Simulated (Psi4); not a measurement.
# SiCNF2 (SMILES N#C[Si](F)F) at UTPSSh/aug-cc-pVDZ

Aim: the vertical doublet–quartet gap of SiCNF2 at UTPSSh/aug-cc-pVDZ, from 2 runs. 

The calculation is run with Psi4 1.11.

4 further runs of the same task are left out: 4 set aside as unsound or not needed.

### Step 1. The molecule

SiCNF2: 5 atoms, total charge 0, spin state doublet. SMILES: `N#C[Si](F)F`. The shape is that of a PBE0-D4/def2-TZVP optimisation.

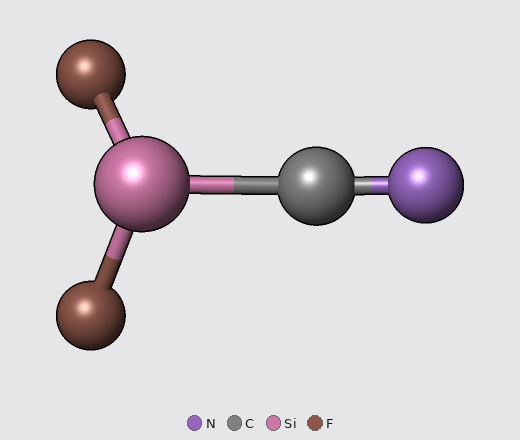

The structure, seen from a chosen angle (nitrogen purple, carbon grey, silicon pink, fluorine brown).

### Step 2. Energy and gradient at UTPSSh/aug-cc-pVDZ

job.json

```json
{
  "schema_name": "qcschema_input",
  "schema_version": 1,
  "molecule": {
    "schema_name": "qcschema_molecule",
    "schema_version": 2,
    "symbols": ["N", "C", "Si", "F", "F"],
    "geometry": [2.69493843, -2.0858797, 2.57815335, 1.40406651, -1.07034088, 1.14800862, -0.3643392, 0.40459036, -1.46170316, -3.12863057, -0.72263127, -1.43146754, -0.51192681, 3.33517764, -0.91141491],
    "molecular_charge": 0,
    "molecular_multiplicity": 2,
    "fix_symmetry": "c1"
  },
  "driver": "gradient",
  "model": {
    "method": "tpssh",
    "basis": "aug-cc-pVDZ"
  },
  "keywords": {
    "reference": "uks",
    "puream": true,
    "e_convergence": 1e-09,
    "d_convergence": 1e-08,
    "scf_type": "pk",
    "dft_radial_points": 99,
    "dft_spherical_points": 590,
    "maxiter": 100,
    "scf_properties": ["WIBERG_LOWDIN_INDICES", "LOWDIN_CHARGES", "QUADRUPOLE"]
  }
}
```

On the command line:

```
$ psi4 --qcschema job.json -n 1 --memory 2200MB
```

stdout:

```text
[...]
  Running in c1 symmetry.
[...]
  Nuclear repulsion =  200.026103029571544
[...]
  Multiplicity = 2
[...]
  Nalpha       = 23
  Nbeta        = 22
[...]
    Number of basis functions: 119
[...]
   @UKS iter   1:  -581.81436141750635   -3.89833e-01   6.61662e-03 ADIIS/DIIS
[...]
   @UKS iter  16:  -582.12841282214038   -7.84439e-12   5.10540e-09 DIIS
[...]
   @S^2 Observed:                7.517403502E-01
[...]
    Orbital Energies [Eh]
    ---------------------
    Alpha Occupied:
       1A    -66.153759     2A    -24.671765     3A    -24.671764
       4A    -14.306691     5A    -10.176962     6A     -5.360831
       7A     -3.709992     8A     -3.709788     9A     -3.708054
      10A     -1.234428    11A     -1.216516    12A     -0.920094
      13A     -0.625601    14A     -0.536717    15A     -0.521379
      16A     -0.487421    17A     -0.459249    18A     -0.456570
      19A     -0.442483    20A     -0.382350    21A     -0.366179
      22A     -0.365302    23A     -0.273194
    Alpha Virtual:
      24A     -0.072156    25A     -0.066983    26A      0.005929
[...]
  @UKS Final Energy:  -582.12841282214038
   => Energetics <=
    Nuclear Repulsion Energy =            200.0261030295715443
    One-Electron Energy =               -1201.7256285345433753
    Two-Electron Energy =                 468.5476998018119730
    DFT Exchange-Correlation Energy =     -48.9765871189805324
    Empirical Dispersion Energy =           0.0000000000000000
    VV10 Nonlocal Energy =                  0.0000000000000000
    Total Energy =                       -582.1284128221403762
[...]
 Multipole Moments:
 ------------------------------------------------------------------------------------
     Multipole            Electronic (a.u.)      Nuclear  (a.u.)        Total (a.u.)
 ------------------------------------------------------------------------------------
 L = 1.  Multiply by 2.5417464519 to convert [e a0] to [Debye]
 Dipole X            :         -1.7720364            1.5428249           -0.2292115
 Dipole Y            :          1.3494493           -1.0932037            0.2562456
 Dipole Z            :         -1.6133080            0.7669656           -0.8463424
 Magnitude           :                                                    0.9135071
 L = 2.  Multiply by 1.3450342976 to convert [e a0^2] to [Debye ang]
 Quadrupole XX       :       -179.9104003          152.5461821          -27.3642182
 Quadrupole XY       :         45.0097362          -43.5695689            1.4401673
[...]
  -Total Gradient:
     Atom            X                  Y                   Z
    ------   -----------------  -----------------  -----------------
       1       -0.022396228129     0.017601604676    -0.024658564656
       2        0.018293060878    -0.014179312261     0.018577430018
       3       -0.034026007550     0.020197772839     0.013582753200
       4        0.035532313332     0.013776428742    -0.000461303951
       5        0.002546048413    -0.037366657269    -0.007017497859
[...]
```

The result, in JSON:

```text
{
 "driver": "gradient",
 "model": {
  "method": "tpssh",
  "basis": "aug-cc-pVDZ"
 },
 "success": true,
 "return_result": [-0.022396228128720996, 0.017601604676389992, -0.024658564656262316, 0.018293060878469825, -0.014179312260835297, 0.018577430018424046, -0.0340260075501019, 0.020197772839148663, 0.01358275320039462, 0.0355323133319162, 0.013776428742473174, -0.00046130395146844975, 0.002546048413167597, -0.037366657268690484, -0.007017497858910031],
 "properties": {
  "calcinfo_nbasis": 119,
  "calcinfo_nmo": 119,
  "calcinfo_nalpha": 23,
  "calcinfo_nbeta": 22,
  "calcinfo_natom": 5,
  "nuclear_repulsion_energy": 200.02610302957154,
  "return_energy": -582.1284128221404,
  "return_gradient": [-0.022396228128720996, 0.017601604676389992, -0.024658564656262316, 0.018293060878469825, -0.014179312260835297, 0.018577430018424046, -0.0340260075501019, 0.020197772839148663, 0.01358275320039462, 0.0355323133319162, 0.013776428742473174, -0.00046130395146844975, 0.002546048413167597, -0.037366657268690484, -0.007017497858910031],
  "scf_one_electron_energy": -1201.7256285345434,
  "scf_two_electron_energy": 468.547699801812,
  "scf_xc_energy": -48.97658711898053,
  "scf_dipole_moment": [-0.22921153881456324, 0.256245647823798, -0.8463424311855898],
  "scf_total_energy": -582.1284128221404,
  "scf_total_gradient": [-0.022396228128720996, 0.017601604676389992, -0.024658564656262316, 0.018293060878469825, -0.014179312260835297, 0.018577430018424046, -0.0340260075501019, 0.020197772839148663, 0.01358275320039462, 0.0355323133319162, 0.013776428742473174, -0.00046130395146844975, 0.002546048413167597, -0.037366657268690484, -0.007017497858910031],
  "scf_iterations": 16
 }
}
```

It took 2.2 min on 1 thread of AMD EPYC 7B13 (Zen 3), shared host; peak memory 0.74 GiB.

### Step 3. The quartet: a single-point energy at UTPSSh/aug-cc-pVDZ

calc.py

```python
import psi4

psi4.set_memory('2200 MB')
psi4.set_num_threads(1)
psi4.core.set_output_file('output.dat', False)

mol = psi4.geometry("""
0 4
N      1.426100    -1.103800     1.364300
C      0.743000    -0.566400     0.607500
Si    -0.192800     0.214100    -0.773500
F     -1.655600    -0.382400    -0.757500
F     -0.270900     1.764900    -0.482300
units angstrom
symmetry c1
no_reorient
no_com
""")

psi4.set_options({
    'basis': 'aug-cc-pVDZ',
    'reference': 'uks',
    'puream': True,
    'e_convergence': 1e-09,
    'd_convergence': 1e-08,
    'scf_type': 'pk',
    'dft_radial_points': 99,
    'dft_spherical_points': 590,
    'maxiter': 100,
})

e = psi4.energy("tpssh", molecule=mol)
print('E =', round(e, 9))
```

On the command line:

```
$ python calc.py
```

output.dat:

```text
[...]
  Running in c1 symmetry.
[...]
  Nuclear repulsion =  200.026103011271260
[...]
  Multiplicity = 4
[...]
  Nalpha       = 24
  Nbeta        = 21
[...]
    Number of basis functions: 119
[...]
   @UKS iter   1:  -581.15889718561698    2.65631e-01   8.05667e-03 DIIS/ADIIS
[...]
   @UKS iter  16:  -581.91448611883334   -6.02540e-12   9.18292e-09 DIIS
[...]
   @S^2 Observed:                3.757281677E+00
[...]
    Orbital Energies [Eh]
    ---------------------
    Alpha Occupied:
       1A    -66.135405     2A    -24.656093     3A    -24.656090
       4A    -14.336904     5A    -10.218616     6A     -5.341591
       7A     -3.691115     8A     -3.690342     9A     -3.688999
      10A     -1.219886    11A     -1.202014    12A     -0.997889
      13A     -0.624773    14A     -0.534272    15A     -0.509257
      16A     -0.474077    17A     -0.468445    18A     -0.454208
      19A     -0.439908    20A     -0.427156    21A     -0.418105
      22A     -0.403781    23A     -0.265796    24A     -0.159659
    Alpha Virtual:
      25A     -0.079926    26A      0.001780    27A      0.003144
[...]
  @UKS Final Energy:  -581.91448611883334
   => Energetics <=
    Nuclear Repulsion Energy =            200.0261030112712604
    One-Electron Energy =               -1201.5691020324297824
    Two-Electron Energy =                 468.6539710730025945
    DFT Exchange-Correlation Energy =     -49.0254581706774673
    Empirical Dispersion Energy =           0.0000000000000000
    VV10 Nonlocal Energy =                  0.0000000000000000
    Total Energy =                       -581.9144861188333380
[...]
 Multipole Moments:
 ------------------------------------------------------------------------------------
     Multipole            Electronic (a.u.)      Nuclear  (a.u.)        Total (a.u.)
 ------------------------------------------------------------------------------------
 L = 1.  Multiply by 2.5417464519 to convert [e a0] to [Debye]
 Dipole X            :         10.6092848          -10.5767971            0.0324877
 Dipole Y            :         -8.1172599            8.1539793            0.0367194
 Dipole Z            :         16.1643103          -16.6146611           -0.4503508
 Magnitude           :                                                    0.4530117
[...]
```

Standard output:

```text
E = -581.914486119
```

Wall time 1.8 min (1 thread of AMD EPYC 7B13 (Zen 3), shared host); peak memory 0.74 GiB.

### Step 4. Outcome

Level: UTPSSh/aug-cc-pVDZ.

| quantity | value |
| --- | --- |
| doublet: total energy | -582.12841 Eh |
| doublet: dipole moment | 2.32 D |
| doublet: HOMO energy (highest over α and β) | -7.43 eV |
| doublet: LUMO energy (lowest over α and β) | -4.56 eV |
| doublet: ⟨S²⟩ | 0.752 |
| doublet: largest force on an atom | 2.151 eV/Å |
| quartet: total energy | -581.91449 Eh |
| quartet: dipole moment | 1.15 D |
| quartet: HOMO energy (highest over α and β) | -4.34 eV |
| quartet: ⟨S²⟩ | 3.757 |
| vertical energy of the quartet above the doublet | 5.821 eV |

**Reading.** At this shape the quartet lies 5.82 eV (134 kcal/mol) above the doublet. The largest force (doublet) is 2.15 eV/Å: the shape isn't a stationary point for this species at this level.
